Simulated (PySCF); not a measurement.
## Electronic structure of CH12OSi4 in real space

```xyz
18

C    -1.1214    2.1710    0.3785
O    -0.3071    1.0742    0.1272
Si   -0.5555   -0.4839    0.5781
Si   -2.6135   -1.2647   -0.1693
Si    1.4396   -1.3137   -0.2361
Si    3.2137    0.1560   -0.4825
H    -2.1139    2.0310   -0.0587
H    -1.2367    2.3291    1.4539
H    -0.6557    3.0522   -0.0643
H    -0.6149   -0.4918    2.0637
H    -3.4970   -0.2135   -0.6995
H    -3.4087   -1.9411    0.8614
H    -2.4562   -2.2301   -1.2630
H     1.8158   -2.4448    0.6330
H     1.1752   -1.9963   -1.5185
H     4.3095   -0.3533   -1.3166
H     3.8244    0.5109    0.8042
H     2.7936    1.4151   -1.1032
```

Geometry: GFN2-xTB.

Method: PySCF 2.14.0, PBE0/pcSseg-1, SCF density, gas phase, non-relativistic.

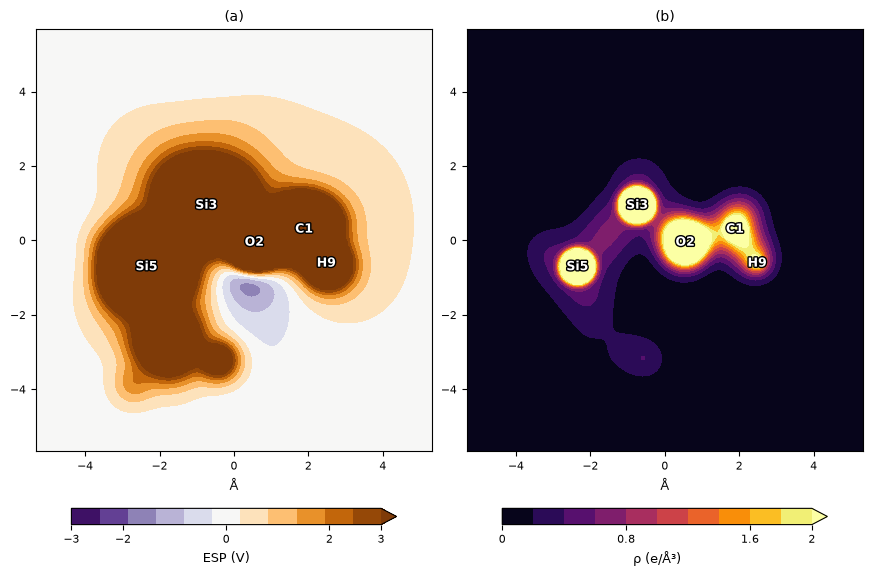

Figure 1. (a) electrostatic potential; (b) electron density on the plane of atoms O2, C1 and H9.

Q: What do the fields say about this system?

A:
- The section cuts through C, O, Si and H sites.
- C–O (1.39 Å): ρ is about 2.1 e/Å³ halfway, with its minimum of 1.8 e/Å³ about 0.5 Å from C.
- Si–O (1.64 Å): the density is about 1.1 e/Å³ at the midpoint.
- Si–Si (2.31 Å): the density is about 0.67 e/Å³ at the midpoint.
- C–H (1.09 Å): ρ is about 2 e/Å³ halfway.
- In this plane, outside the dense part of the molecule, the potential is most negative (−1.6 V) near O2.

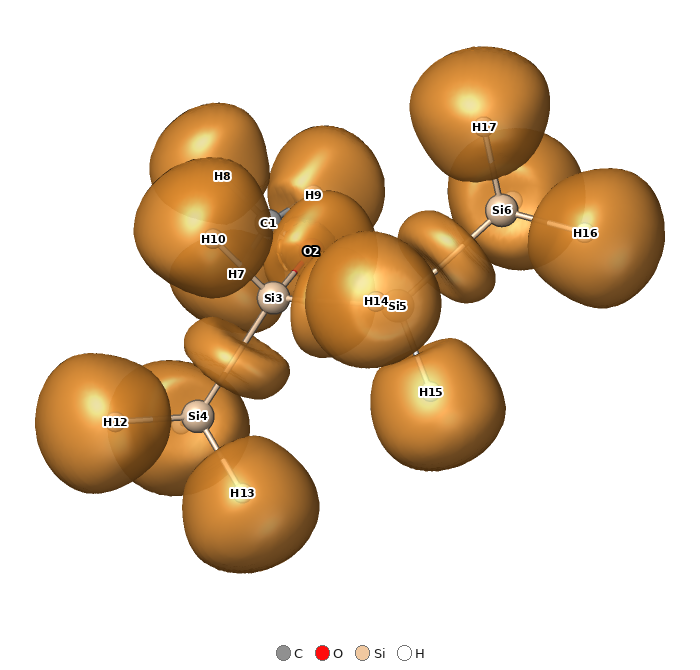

Figure 2. Isosurface of the electron localisation function at 0.75 (orange), seen at an oblique angle. Core shells and regions of very low density are left out.

Q: Describe the localisation domains.

A: At this value the surface marks out three regions between bonded Si–Si atoms (shared pairs), twelve regions around hydrogen nuclei and one region on O in which the atom's valence shell and bonds are merged. Along the contacts the grid gives the following. C–O (1.39 Å): the ELF peaks at about 0.90 between the atoms, as expected for a polar covalent bond. Si–O (1.64 Å): the ELF peaks at about 0.85 between the atoms, as expected for a shared but strongly polarised pair.

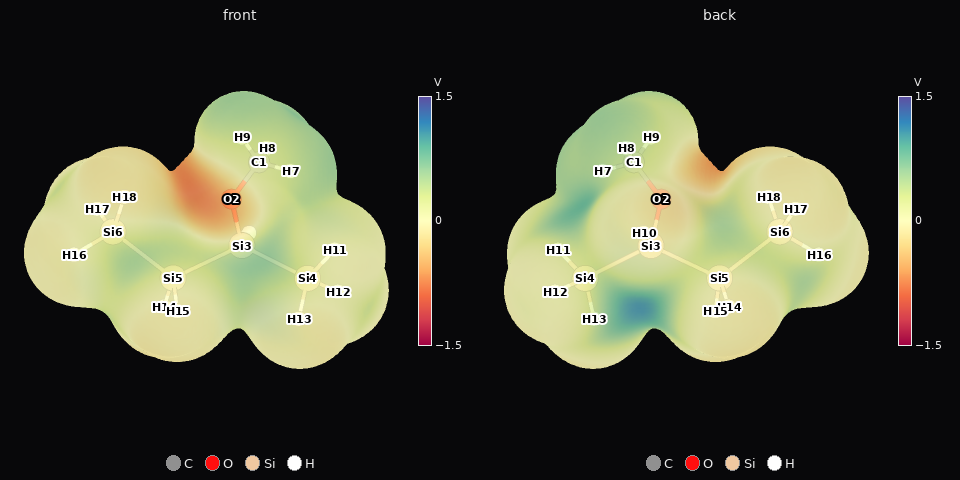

Figure 3. The electrostatic potential painted on the density surface at 0.001 e/bohr³, seen from the front and from behind; the colour scale runs from red (negative) to blue (positive).

Q: Which sites attract a positive test charge, and which a negative one?

A: A positive charge is drawn to the negative regions and a negative charge to the positive ones. The most negative region (about −0.8 V, or −18 kcal/mol for a unit charge) lies over O2, the most positive (about +1.0 V, or +23 kcal/mol for a unit charge) over Si3 and Si4.

Q: What dipole moment does the calculation give?

A: Its dipole moment is 1.24 D.

The PBE0/pcSseg-1 NMR shielding run behind this (18 atoms in its input) took 68 s (wall time) on one thread of Arm Neoverse N1, with a peak memory of 0.86 GiB. The host was shared with other jobs.
